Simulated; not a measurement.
# KF in SrO: predicting the transmission of holes through a thicker layer

How it was computed: unnamed code, plane waves with PAW datasets, LDA. A layer of KF (rock salt 001) is set into SrO (rock salt 001), which serves as both leads, on a net of side 3.677 Å (strains of 0.0 and −4.1 % against typed lattice constants near PBE's; against this functional's own they differ, even in sign), with spacings from relaxations of each crystal; the joins are as laid, not relaxed. T is the transmission of one spin for holes 0.15 eV into the lead's valence band (from the first grid energy with a channel), at the zone centre across the current, summed over the channels open there; d is the cell's length less the lead's stretch. The valence offset, layer less lead, is −2.95 eV between the band edges, whatever their valley.

What is known so far:

```
stack (planes)  d (Å)        T
  SrO 7 / KF 1   2.54    0.909
  SrO 7 / KF 2   5.11    0.127
  SrO 7 / KF 3   7.69    0.023
  SrO 7 / KF 4  10.26  1.56e−3
```

Q: A further stack, SrO 7 / KF 5, has d = 12.84 Å. Fit T ∝ exp(−βd) to the rows shown and predict its T.

**Worked fit.** Take y = ln T: −0.09, −2.06, −3.77 and −6.46. The means are d = 6.40 Å and y = −3.10; Σ(Δd Δy) = −26.77 and Σ(Δd)² = 33.13, so the slope is −0.808 Å⁻¹ (β = 0.808 Å⁻¹). At d = 12.84 Å, y = −3.10 − 0.808 × 6.44 = −8.30, or T = 2.48e−4.

**The withheld run.** The run gave T = 1.90e−4. The prediction is 1.3 times that, too high by 30 %. Step by step the slopes are 0.77, 0.66, 1.05 and 0.82 Å⁻¹. How much of this is a real bend and how much error of the rows wasn't traced.

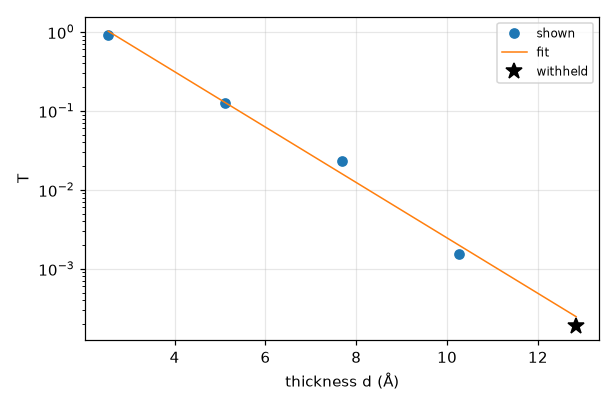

Fit and withheld run.

Caveats: The energy is tied to a grid of 0.08 eV, and to each cell's own Fermi level, so its depth in the band drifts by up to a step between stacks, which bends ln T. Semilocal functionals make gaps too small, often by an eV or more, which enters masses, offsets and β. No spin-orbit coupling. Series are chosen for lead steps under 40 meV (30 for wells), a barrier that blocks and a steady trend in the rows shown; the data set holds 236 series of this kind, and not all pass.

Measured cost of this study's runs, whether or not they are used above (LDA), all on 4 threads of Intel Xeon 6975P-C (Granite Rapids), shared host:

| run | formula | atoms | k-mesh | cutoff | runs | wall time |
| --- | --- | --- | --- | --- | --- | --- |
| cell relaxation | KF | 4 | 6×6×4 | 420 eV | 1 | 2.4 s |
| SCF and bands | KF | 4 | 8×8×6 | 420 eV | 1 | 1.6 s |
| cell relaxation | SrO | 4 | 6×6×6 | 420 eV | 1 | 2.9 s |
| SCF and bands | SrO | 4 | 8×8×6 | 420 eV | 1 | 1.7 s |
| SCF and transmission | KSr7O7F | 16 | 8×8×1 | 420 eV | 1 | 7 s |
| SCF and transmission | K2Sr7O7F2 | 18 | 8×8×1 | 420 eV | 1 | 9.8 s |
| SCF and transmission | K3Sr7O7F3 | 20 | 8×8×1 | 420 eV | 1 | 9.2 s |
| SCF and transmission | K4Sr7O7F4 | 22 | 8×8×1 | 420 eV | 1 | 14 s |
| SCF, transmission and DOS | K5Sr7O7F5 | 24 | 8×8×1 | 420 eV | 2 | 14 to 15 s each |
| align-bands (post-processing) | K5Sr7O7F5 | 24 | – | – | 1 | 0.08 s |
| relaxation of atoms | K5Sr7O7F5 | 24 | 8×8×1 | 420 eV | 1 | 27 s |

[Logs are printed without paths, hosts, clocks, repeated set-up lines and the standing remarks that a program may print on its own settings, such as how far it seeks lower states.]
